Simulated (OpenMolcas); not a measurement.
## SeF: single-point calculation (part 1 of 2)

- system: SeF (Selenium monofluoride), multiplicity 2, SMILES F[Se]
- method: HF/ANO-S-MB, ROHF (OpenMolcas 26.06)

The geometry comes from this level: PBE0-D4/def2-TZVP.

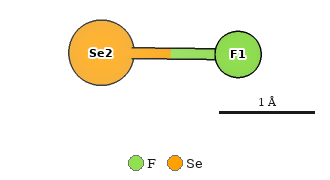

Fig. 1: The structure as given in the input (ball-and-stick view, seen at a tilt; atoms are numbered from 1 in the order of the input). Bond lengths as drawn: F–Se 1.74 Å.

**Input**
```
>>> EXPORT MOLCAS_PRINT=2

&GATEWAY
 Coord
 2
 angstrom
 F        0.000000       0.000000       0.035070
 Se       0.000000       0.000000       1.772540
 Basis = ANO-S-MB
 Group = NoSym

&SEWARD

&SCF
 UHF
 Spin = 2
 PrOrbitals = 0

&RASSCF
 FileOrb = $Project.UnaOrb
 Spin = 2
 Nactel = 1 0 0
 Inactive = 21
 Ras2 = 1
 OutOrbitals = Canonical
 OrbListing = Nothing
```

Machine: 1 thread of Intel Xeon (Granite Rapids), 64 GiB of memory available, shared host.

Command:
```bash
export MOLCAS_MEM=1860
pymolcas step1.input > step1.log
```

**Output**
```
--- Start Module: gateway ---

                                              &GATEWAY

                       available to each process: 1.9 GB of memory, 1 thread

++    Symmetry information:
      ---------------------

                    Character Table for C1

                             E
                    a        1  x, y, xy, Rz, z, xz, Ry, yz, Rx, I
--

++    Basis set information:
      ----------------------

      Basis set label: F.ANO-S...2S1P.

      Electronic valence basis set:
      ------------------
      Associated Effective Charge   9.000000 au
      Associated Actual Charge      9.000000 au
      Nuclear Model: Point charge

      Shell  nPrim  nBasis  Cartesian Spherical Contaminant
         s      10       2        X
         p       6       1        X

      Basis set label: SE.ANO-S...4S3P1D.

      Electronic valence basis set:
      ------------------
      Associated Effective Charge  34.000000 au
      Associated Actual Charge     34.000000 au
      Nuclear Model: Point charge

      Shell  nPrim  nBasis  Cartesian Spherical Contaminant
         s      17       4        X
         p      15       3        X
         d       9       1                 X
--

++    Molecular structure info:
      -------------------------

                    ************************************************
                    **** Cartesian Coordinates / bohr, angstrom ****
                    ************************************************

     Center  Label                x              y              z                     x              y              z
        1      F1               0.000000       0.000000       0.066273              0.000000       0.000000       0.035070
        2      SE2              0.000000       0.000000       3.349615              0.000000       0.000000       1.772540
--

            Nuclear Potential Energy             93.19771071 au

--- Stop Module: gateway /rc=_RC_ALL_IS_WELL_ ---

--- Start Module: seward ---

                                              &SEWARD

                       available to each process: 1.9 GB of memory, 1 thread

               SEWARD will generate:
                  Multipole Moment integrals up to order  2
                  Kinetic Energy integrals
                  Nuclear Attraction integrals (point charge)
                  One-Electron Hamiltonian integrals
                  Velocity integrals
                  Orbital angular momentum around (  0.0000   0.0000   2.7190 )
                  Velocity quadrupole around (  0.0000   0.0000   2.7190 )
                  Two-Electron Repulsion integrals

                   Integrals are discarded if absolute value <: 1.00E-14
                   Integral cutoff threshold is set to       <: 1.00E-16

            Nuclear Potential Energy             93.19771071 au

      Basis set specifications :
      Symmetry species         a
      Basis functions           23

--- Stop Module: seward /rc=_RC_ALL_IS_WELL_ ---
--- Module seward spent 1 second ---

--- Start Module: scf ---

                                                &SCF

                       available to each process: 1.9 GB of memory, 1 thread

++    Input section:
      --------------

      Header of the integral files:

      Cartesian coordinates in angstrom:
      -----------------------------------------------------
      No.  Label        X            Y            Z
      -----------------------------------------------------
       1   F1         0.00000000   0.00000000   0.03507000
       2   SE2        0.00000000   0.00000000   1.77254000
      -----------------------------------------------------
      Nuclear repulsion energy =   93.19771071
--

++    Orbital specifications:
      -----------------------

      Symmetry species               1
                                     a
      Frozen orbitals                0
      Occupied orbitals alpha       22
      Occupied orbitals beta        21
      Secondary orbitals alpha       1
      Secondary orbitals beta        2
      Deleted orbitals               0
      Total number of orbitals      23
      Number of basis functions     23
--

      Molecular charge                           0.000

++    Optimization specifications:
      ----------------------------

      SCF Algorithm: Conventional USCF
      D(i)-D(i-1) density differences are used
      Number of density matrices in core                 5
      Maximum number of NDDO SCF iterations            400
      Maximum number of HF SCF iterations              400
      Threshold for SCF energy change             1.00E-09
      Threshold for density matrix                1.00E-04
      Threshold for Fock matrix                   1.50E-04
      Threshold for linear dependence             1.00E-09
      Threshold at which DIIS is turned on        1.50E-01
      Maximum depth in the DIIS procedure                5
      Maximum depth in the BFGS Hessian update          30
      Threshold at which QNR/C2DIIS is turned on  7.50E-02
      Threshold for Norm(delta) (QNR/C2DIIS)      1.00E-03
      All orbitals punched on: UHFORB
--

      Input vectors read from INPORB
      Orbital file label: *Guess orbitals

++ Convergence information
                               UHF SCF        iterations: Energy and convergence statistics

Iter     Tot. SCF        One-elec.       Two-elec.     Energy      Max Dij or  Max Fij      DNorm      TNorm      AccCon     Time
         Energy          Energy          Energy        Change      Delta Norm                                                in Sec.

 The total and one-electron energies are shifted by a value of      2000. a.u.

   1  -499.165232888 -1665.832773954  1073.469830356   0.00E+00    2.76E-01*   7.23E-02*    9.39E+00   2.69E+02   None         0.
   2  -499.199810074 -1666.215979230  1073.818458446  -3.46E-02*   6.74E-02*   2.39E-02*    6.87E-01   2.69E+02   EDIIS        0.
   3  -499.202275993 -1666.324651413  1073.924664710  -2.47E-03*   2.64E-02*   1.56E-02*    1.41E-01   2.69E+02   c2DIIS       0.
   4  -499.203128565 -1666.382586289  1073.981747014  -8.53E-04*   2.40E-02*   6.53E-03*    6.07E-02   2.69E+02   QNRc2DIIS    0.
   5  -499.203269967 -1666.385551191  1073.984570515  -1.41E-04*   4.36E-02*   3.59E-03*    3.34E-02   2.69E+02   QNRc2DIIS    0.
   6  -499.203373637 -1666.397043290  1073.995958944  -1.04E-04*   4.27E-03*   1.33E-03*    6.18E-02   2.69E+02   QNRc2DIIS    0.
   7  -499.203380118 -1666.398014228  1073.996923400  -6.48E-06*   2.55E-02*   1.06E-03*    6.68E-03   2.69E+02   QNRc2DIIS    0.
   8  -499.203398179 -1666.401134715  1074.000025826  -1.81E-05*   1.15E-03*   3.10E-04*    3.97E-02   2.69E+02   QNRc2DIIS    0.
   9  -499.203398340 -1666.399983804  1073.998874755  -1.62E-07*   2.35E-04    2.03E-05     1.84E-03   2.69E+02   QNRc2DIIS    0.
  10  -499.203398344 -1666.399886651  1073.998777597  -3.58E-09*   1.08E-05    1.46E-06     3.41E-04   2.69E+02   QNRc2DIIS    0.
  11  -499.203398344 -1666.399885351  1073.998776297  -9.55E-12    2.50E-06    6.57E-07     1.79E-05   2.69E+02   QNRc2DIIS    0.

       Convergence after  11 Iterations
--

 *****************************************************************************************************************************
 *                                             SCF/KS-DFT Program, Final results                                             *
 *                                                       Final Results                                                       *
 *****************************************************************************************************************************

::    Total SCF energy                              -2499.2033983439
      One-electron energy                           -3666.3998853506
      Two-electron energy                            1073.9987762972
      Nuclear repulsion energy                         93.1977107095
      Kinetic energy (interpolated)                  2499.9799150912
      Virial theorem                                    0.9996893908
      Total spin, S(S+1)                                0.7535558735
      Total spin, S                                     0.5017763590
      Max non-diagonal density matrix element           0.0000017383
      Max non-diagonal Fock matrix element              0.0000003155

      No orbitals printed

++    Static properties:
      ------------------

      LoProp Charges per center

                   F1       SE2
      Nuclear      9.0000  34.0000
      Electronic  -9.3699 -33.6301

      Total       -0.3699   0.3699
--

      No orbitals printed

++    Molecular charges:
      ------------------

      Mulliken charges per centre
      ---------------------------

                            F1                      SE2
                     alpha        beta       alpha        beta
      Total        4.7147      4.7208     17.2853     16.2792
      Total              9.4355                 33.5645

      Charge           -0.4355                  0.4355

      Total electronic charge=   43.000000

      Total            charge=   -0.000000
--

++    Static properties:
      ------------------

      LoProp Charges per center

                   F1       SE2
      Nuclear      9.0000  34.0000
      Electronic  -9.3699 -33.6301

      Total       -0.3699   0.3699
--

++    Natural Bond Order analysis
      ---------------------------
      Based on LoProp computed density
      -------------------------------------------------------------------------------------
      Atom A       Atom B       Bond Order
      -------------------------------------------------------------------------------------
      NBO located      1.000 non-bonded electrons on atom F1
      NBO located      0.966 non-bonded electrons on atom F1
      NBO located      0.982 non-bonded electrons on atom F1
      NBO located      1.015 non-bonded electrons on atom SE2
      NBO located      0.998 non-bonded electrons on atom SE2
      NBO located      0.999 non-bonded electrons on atom SE2
      NBO located      0.999 non-bonded electrons on atom SE2
      NBO located      1.000 non-bonded electrons on atom SE2
      NBO located      1.000 non-bonded electrons on atom SE2
      NBO located      1.000 non-bonded electrons on atom SE2
      NBO located      1.000 non-bonded electrons on atom SE2
      NBO located      1.000 non-bonded electrons on atom SE2
      NBO located      1.000 non-bonded electrons on atom SE2
      NBO located      1.000 non-bonded electrons on atom SE2
      NBO located      1.000 non-bonded electrons on atom SE2
      NBO located      1.000 non-bonded electrons on atom SE2
      NBO located      1.000 non-bonded electrons on atom SE2
      NBO located      1.000 non-bonded electrons on atom SE2
      The remaining    3.575 electrons are to be considered as diffuse
--

++    Molecular orbitals:
      -------------------

      Title: Natural orbitals

      Molecular orbitals for symmetry species 1: a

          Orbital            1         2         3         4         5         6         7         8         9        10
          Energy         -460.9807  -60.7793  -54.3817  -54.3824  -54.3798  -26.1713   -9.0369   -6.7680   -6.7729   -6.7576
          Occ. No.          2.0000    2.0000    2.0000    2.0000    2.0000    2.0000    2.0000    2.0000    2.0000    2.0000

        1 F1     1s         0.0000    0.0000   -0.0000   -0.0000    0.0000    1.0000    0.0000    0.0000    0.0000    0.0000
        2 F1     2s         0.0000    0.0000   -0.0000    0.0000   -0.0000    0.0008    0.0003   -0.0000   -0.0009   -0.0000
        3 F1     2px        0.0000   -0.0000    0.0000    0.0000   -0.0000    0.0000   -0.0000   -0.0000   -0.0000    0.0001
        4 F1     2py        0.0000    0.0000    0.0000   -0.0000    0.0000    0.0000    0.0000   -0.0001   -0.0000   -0.0000
        5 F1     2pz       -0.0000    0.0001   -0.0000   -0.0000    0.0000    0.0011   -0.0008    0.0000    0.0032    0.0000
        6 SE2    1s         0.9933    0.1152   -0.0000    0.0003   -0.0000   -0.0000    0.0075    0.0000    0.0001    0.0000
        7 SE2    2s        -0.1151    0.9838   -0.0000    0.0022    0.0000   -0.0000    0.1372    0.0000    0.0019    0.0000
        8 SE2    3s         0.0085   -0.1372   -0.0000   -0.0004    0.0000   -0.0001    0.9904   -0.0000    0.0135   -0.0000
        9 SE2    4s        -0.0000    0.0000    0.0000    0.0000   -0.0000   -0.0003   -0.0002   -0.0000   -0.0002   -0.0000
       10 SE2    2px       -0.0000   -0.0000    0.1715    0.0000    0.9849   -0.0000    0.0000    0.0039   -0.0000    0.0224
       11 SE2    3px       -0.0000   -0.0000   -0.0039    0.0000   -0.0224   -0.0000    0.0000    0.1713    0.0000    0.9849
       12 SE2    4px        0.0000   -0.0000    0.0000    0.0000    0.0000   -0.0000   -0.0000   -0.0000    0.0000   -0.0012
       13 SE2    2py       -0.0000   -0.0000    0.9849    0.0000   -0.1715   -0.0000    0.0000    0.0224   -0.0000   -0.0039
       14 SE2    3py       -0.0000   -0.0000   -0.0224    0.0000    0.0039    0.0000    0.0000    0.9849   -0.0000   -0.1713
       15 SE2    4py        0.0000    0.0000    0.0000   -0.0000   -0.0000    0.0000    0.0000   -0.0001   -0.0000    0.0002
       16 SE2    2pz       -0.0000   -0.0022    0.0000    0.9997    0.0000    0.0000   -0.0003   -0.0000    0.0227   -0.0000
       17 SE2    3pz        0.0000   -0.0000    0.0000   -0.0227   -0.0000    0.0000   -0.0138    0.0000    0.9997    0.0000
       18 SE2    4pz        0.0000   -0.0000    0.0000    0.0000   -0.0000    0.0001    0.0002   -0.0000   -0.0013   -0.0000
       19 SE2    3d2-       0.0000    0.0000   -0.0000    0.0000   -0.0000    0.0000    0.0007    0.0000    0.0001   -0.0000
       20 SE2    3d1-       0.0000   -0.0000   -0.0001   -0.0000    0.0000    0.0000    0.0000   -0.0061   -0.0000    0.0011
       21 SE2    3d0        0.0000    0.0000    0.0000   -0.0001    0.0000   -0.0000    0.0016   -0.0000   -0.0078    0.0000
       22 SE2    3d1+      -0.0000   -0.0000   -0.0000    0.0000   -0.0001   -0.0000    0.0000   -0.0011   -0.0000   -0.0061
       23 SE2    3d2+      -0.0000   -0.0001   -0.0000   -0.0000   -0.0000   -0.0000   -0.0018    0.0000   -0.0002   -0.0000

          Orbital           11        12        13        14        15        16        17        18        19        20
          Energy           -2.7653   -2.7642   -2.7520   -2.7464   -2.7437   -1.5672   -0.8010   -0.6513   -0.6629   -0.3936
          Occ. No.          2.0000    2.0000    2.0000    2.0000    2.0000    2.0000    2.0000    2.0000    2.0000    2.0000
```
